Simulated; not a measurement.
This input was run:

```
crystal:
  lattice:
    - [0.0, 3.4704294216, 3.4704294216]
    - [3.3465350913, 0.0, 3.4704294216]
    - [3.3465350913, 3.4704294216, 0.0]
  atoms:
    - { symbol: Cd, position: [0.0, 0.0, 0.0] }
    - { symbol: Br, position: [0.25, 0.25, 0.25] }
    - { symbol: Br, position: [0.75, 0.75, 0.75] }
kpoints:
  mp_grid: { grid: [6, 6, 6] }
  band_path:
    path:
      - [0.0, 0.0, 0.0]
      - [0.5, 0.0, 0.5]
      - [0.625, 0.25, 0.625]
      - [0.375, 0.375, 0.75]
      - [0.5, 0.5, 0.5]
      - [0.5, 0.25, 0.75]
      - [0.0, 0.5, 0.5]
    npoints: 1
hamiltonian:
  xc: r2scan
scf:
  occupations: { method: fixed }
  n_extra_bands: 4
output:
  forces: true
  stress: true
  eigenvalues: true
```

Command:
```bash
dft run input.yaml --threads 4 --pin off --max-ram 3686MiB --backend cpu --events-out ev --progress --plain --runs-dir out
```

What will the density of states look like?

There is a gap; over the k points computed it is 0.80 eV (indirect; the smallest direct gap is 1.69 eV). The upper group of valence states starts about 5.2 eV under the valence-band top (which lies at −0.4 eV on this axis), with a gap beneath it; it holds about 12 electrons a cell.

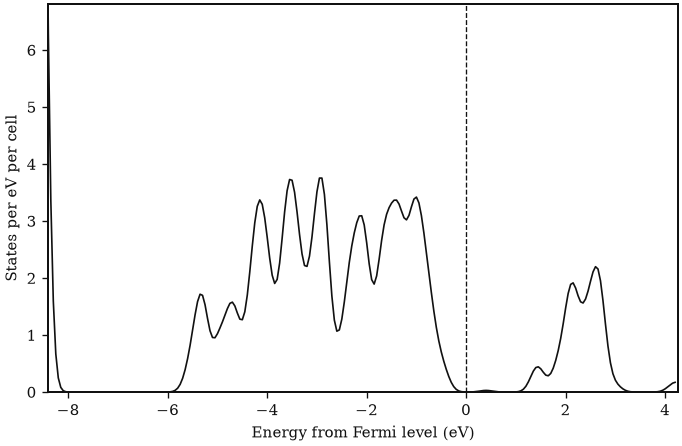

Density of states. Energies are counted from the Fermi level, put mid-gap where there is a gap. The curve is built from the levels of the k mesh with Gaussians 0.3 eV wide, which also blur the band edges.

Cost: the r2SCAN single point behind this (3 atoms in its input) took 5 s of wall time on 4 threads of Arm Neoverse N1, with a peak memory of 0.57 GiB. The host was shared, and the program was a development build.
